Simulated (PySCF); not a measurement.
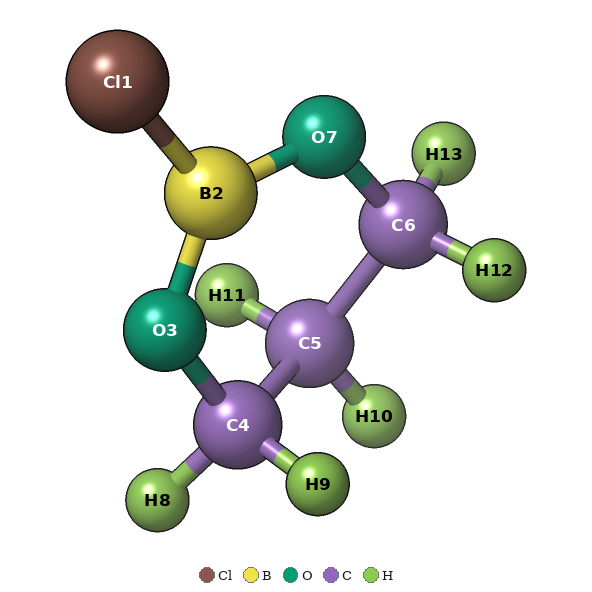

The geometry was computed by an optimisation with GFN2-xTB. No frequency run is at hand to confirm it as a minimum. Properties computed with B3LYP/pcJ-1 indirect spin-spin coupling, non-relativistic, gas phase (PySCF 2.14.0). Isotopes: 11B, 13C, 1H, 17O.

Give the spin–spin coupling constants of these pairs, with the number of bonds between them: B2/O7, B2/O3, B2/C6, B2/C4, B2/H13, B2/H8, B2/C5.

| pair | bonds apart | J (Hz) |
| --- | --- | --- |
| B2, O7 | 1 | −12.9 |
| B2, O3 | 1 | −12.9 |
| B2, C6 | 2 | −0.9 |
| B2, C4 | 2 | −0.9 |
| B2, H13 | 3 | 4.4 |
| B2, H8 | 3 | 4.4 |
| B2, C5 | 3 | 5.7 |

The geometry is semi-empirical. Around B such bond lengths and angles can be off by a tenth of an ångström or more and by several degrees, and values that hang on the shape move with them.

The B3LYP/pcJ-1 indirect spin-spin coupling run behind this (13 atoms in its input) needed 1.7 min of wall time on one thread of Intel Xeon at 2.5 GHz, with a peak memory of 1.1 GiB. The host was shared with other jobs, which can slow a run.
